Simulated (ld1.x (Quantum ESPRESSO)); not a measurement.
# Pseudopotential generation for W: TM, LDA (PW92)

Task: generate the file, and judge it by its errors in other configurations, its logarithmic derivatives, its ghosts and its cutoff.

Program: ld1.x (Quantum ESPRESSO) 7.5. Reference atom: LDA (PW92), scalar-relativistic, spherical and spin-unpolarised. All values are calculated.

## (1) Settings

The settings as typed:

| Quantity | Value |
| --- | --- |
| element | tungsten (W, Z = 74) |
| type | norm-conserving Troullier–Martins (Kleinman–Bylander form) |
| frozen core | [Xe] 4f14 |
| valence charge | 6 |
| reference configuration | 5d4 6s2 6p0 |
| partial waves | 6s (bound): rc 2.75 bohr; 6p (bound, empty): rc 2.95 bohr; 5d (bound): rc 1.70 bohr |
| local potential | all-electron potential smoothed inside 1.65 bohr (lloc = -1) |
| core correction | a·sin(br)/r model core inside 1.25 bohr |

The nodes and maxima of the atom's own shells, from an earlier all-electron run, set the scale for the radii.

All-electron outer shells of the reference configuration (LDA (PW92), scalar-relativistic, ld1.x):

```
shell  level (eV)  outermost node (bohr)  outermost maximum (bohr)
   5p      -43.39                   0.57                      1.09
   4f      -33.46                      –                      0.43
   6s       -5.90                   1.28                      2.64
   5d       -4.68                   0.63                      1.50
   6p       -1.46                   1.54                      3.75
```

## (2) Generating the potential

W.in reads:

```
 &input
   title='W', zed=74., rel=1, dft='PW', iswitch=3,
   config='[Xe] 4f14 5d4 6s2 6p0',
   nld=3, rlderiv=3.20, eminld=-2.0, emaxld=5.0, deld=0.02
 /
 &inputp
   pseudotype=2, tm=.true., lloc=-1, rcloc=1.65,
   nlcc=.true., rcore=1.25,
   file_pseudopw='W.UPF', file_wfcaegen='ae.wfc', file_wfcncgen='nc.wfc', file_beta='beta', file_chi='chi'
 /
3
6S  1  0   2.00   0.00  2.75  2.75  0.0
6P  2  1   0.00   0.00  2.95  2.95  0.0
5D  3  2   4.00   0.00  1.70  1.70  0.0
 &test
   configts(1)='5d4 6s2 6p0'
 /
```

Started as:

```console
$ ld1.x < W.in > W.out
```

What the program wrote to W.out (without the banner and most projector matrices):

```text
     Program LD1 v.7.5
     --------------------------- All-electron run ----------------------------

     W
     scalar relativistic calculation

     atomic number is 74.00
     dft =PW   lsd =0 sic =0 latt =0  beta=0.20 tr2=1.0E-14
     Exchange-correlation= PW
                           (   1   4   0   0   0   0   0)
     mesh =1273 r(mesh) =  99.08072 a.u. xmin = -7.00 dx = 0.01250
     1 Ry =  13.60569312 eV, c = 137.03599908

     n l     nl                  e(Ry)          e(Ha)          e(eV)
     1 0     1S 1( 2.00)     -5103.7240     -2551.8620    -69439.7028
     2 0     2S 1( 2.00)      -880.9785      -440.4892    -11986.3226
     2 1     2P 1( 6.00)      -770.7235      -385.3618    -10486.2276
     3 0     3S 1( 2.00)      -202.8579      -101.4290     -2760.0225
     3 1     3P 1( 6.00)      -170.2140       -85.1070     -2315.8792
     4 0     4S 1( 2.00)       -41.7991       -20.8996      -568.7063
     4 1     4P 1( 6.00)       -31.0871       -15.5435      -422.9614
     3 2     3D 1(10.00)      -132.6099       -66.3050     -1804.2500
     5 0     5S 1( 2.00)        -5.8283        -2.9142       -79.2981
     5 1     5P 1( 6.00)        -3.1888        -1.5944       -43.3859
     4 2     4D 1(10.00)       -17.5113        -8.7557      -238.2538
     4 3     4F 1(14.00)        -2.4594        -1.2297       -33.4614
     5 2     5D 1( 4.00)        -0.3439        -0.1720        -4.6793
     6 0     6S 1( 2.00)        -0.4339        -0.2169        -5.9032
     6 1     6P 1( 0.00)        -0.1075        -0.0538        -1.4629

     final scf error:  9.5E-15 reached in  31 iterations

     Etot =  -32266.189607 Ry,  -16133.094803 Ha, -439003.874037 eV

     Ekin =   35550.584431 Ry,   17775.292216 Ha,  483690.342117 eV
     Encl =  -79801.972058 Ry,  -39900.986029 Ha,-1085761.142435 eV
     Eh   =   12611.759538 Ry,    6305.879769 Ha,  171591.730010 eV
     Exc  =    -626.561517 Ry,    -313.280759 Ha,   -8524.803730 eV

     normalization and overlap integrals

     s(1S/1S) =  1.000000  <r> =   0.0184  <r2> =    0.0005  r(max) =   0.0115
     s(2S/2S) =  1.000000  <r> =   0.0776  <r2> =    0.0071  r(max) =   0.0661
     s(2P/2P) =  1.000000  <r> =   0.0695  <r2> =    0.0059  r(max) =   0.0541
     s(3S/3S) =  1.000000  <r> =   0.2012  <r2> =    0.0463  r(max) =   0.1865
     s(3P/3P) =  1.000000  <r> =   0.2014  <r2> =    0.0470  r(max) =   0.1842
     s(4S/4S) =  1.000000  <r> =   0.4498  <r2> =    0.2284  r(max) =   0.4204
     s(4P/4P) =  1.000000  <r> =   0.4783  <r2> =    0.2603  r(max) =   0.4419
     s(3D/3D) =  1.000000  <r> =   0.1824  <r2> =    0.0390  r(max) =   0.1490
     s(5S/5S) =  1.000000  <r> =   1.0662  <r2> =    1.2782  r(max) =   0.9593
     s(5P/5P) =  1.000000  <r> =   1.2492  <r2> =    1.7719  r(max) =   1.0870
     s(4D/4D) =  1.000000  <r> =   0.5116  <r2> =    0.3034  r(max) =   0.4531
     s(4F/4F) =  1.000000  <r> =   0.6078  <r2> =    0.4644  r(max) =   0.4257
     s(5D/5D) =  1.000000  <r> =   2.0692  <r2> =    5.2456  r(max) =   1.5045
     s(6S/6S) =  1.000000  <r> =   3.1581  <r2> =   11.3922  r(max) =   2.6404
     s(6P/6P) =  1.000000  <r> =   4.7126  <r2> =   26.0015  r(max) =   3.7469

     ------------------------ End of All-electron run ------------------------

     --------------------- Generating NC pseudopotential ---------------------

      Generating local potential from pseudized AE potential:
      Matching radius rcloc =   1.6500

      Local pseudo, rcloc= 1.642 Estimated cut-off energy=     9.31 Ry

      Computing core charge for nlcc:

       r > 1.26 : true rho core
       r < 1.26 : rho core = a sin(br)/r    a=  13.33  b=   2.00

      Integrated core pseudo-charge :  12.55

      Wfc   6S  rcut= 2.776  Using Troullier-Martins method

      Wfc   6P  rcut= 2.918  Using Troullier-Martins method

      Wfc   5D  rcut= 1.684  Using Troullier-Martins method

     ------------------- End of pseudopotential generation -------------------

     [... the all-electron block is printed once more ...]


     Computing logarithmic derivative in   3.20498
     Computing logarithmic derivative in   3.20498
     Computing the partial wave expansion
     R is outside the sphere for l=    0 j= 0.00
     R is outside the sphere for l=    1 j= 0.00
     R is outside the sphere for l=    2 j= 0.00

     ---------------------- Testing the pseudopotential ----------------------

     W
     scalar relativistic calculation

     atomic number is 74.00   valence charge is  6.00
     dft =PW   lsd =0 sic =0 latt =0  beta=0.20 tr2=1.0E-14
     mesh =1273 r(mesh) =  99.08072 xmin = -7.00 dx = 0.01250

     n l     nl             e AE (Ry)        e PS (Ry)    De AE-PS (Ry)
     3 2     5D   1( 4.00)       -0.34392       -0.34391       -0.00000
     1 0     6S   1( 2.00)       -0.43387       -0.43387        0.00000
     2 1     6P   1( 0.00)       -0.10752       -0.10752       -0.00000

     eps = 9.7E-15  iter =  5

     Etot =  -32266.189607 Ry,  -16133.094803 Ha, -439003.874037 eV
     Etotps =   -33.480073 Ry,     -16.740037 Ha,    -455.519605 eV

     Ekin =      13.022324 Ry,       6.511162 Ha,     177.177750 eV
     Encl =     -38.009186 Ry,     -19.004593 Ha,    -517.141323 eV
     Ehrt =      13.478618 Ry,       6.739309 Ha,     183.385943 eV
     Ecxc =     -23.614537 Ry,     -11.807268 Ha,    -321.292141 eV
     (Ecc =     -18.302676 Ry,      -9.151338 Ha,    -249.020593 eV)
     Epseu=       1.642707 Ry,       0.821353 Ha,      22.350166 eV

     ---------------------- End of pseudopotential test ----------------------
```

Wall time 2.2 s (1 thread of Neoverse-V1, shared host). This counts the later configuration tests of the new file too.

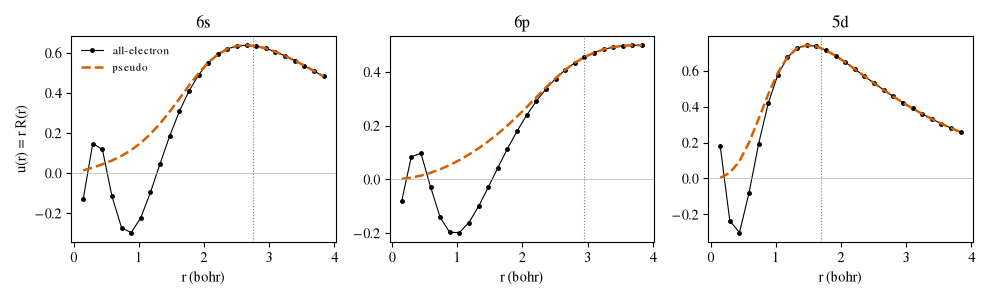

All-electron and pseudo partial waves (6s, 6p, 5d), with the matching radii dotted. The curves join 26 sampled radii, too few to resolve the innermost nodes.

[end of part 1 of 2]
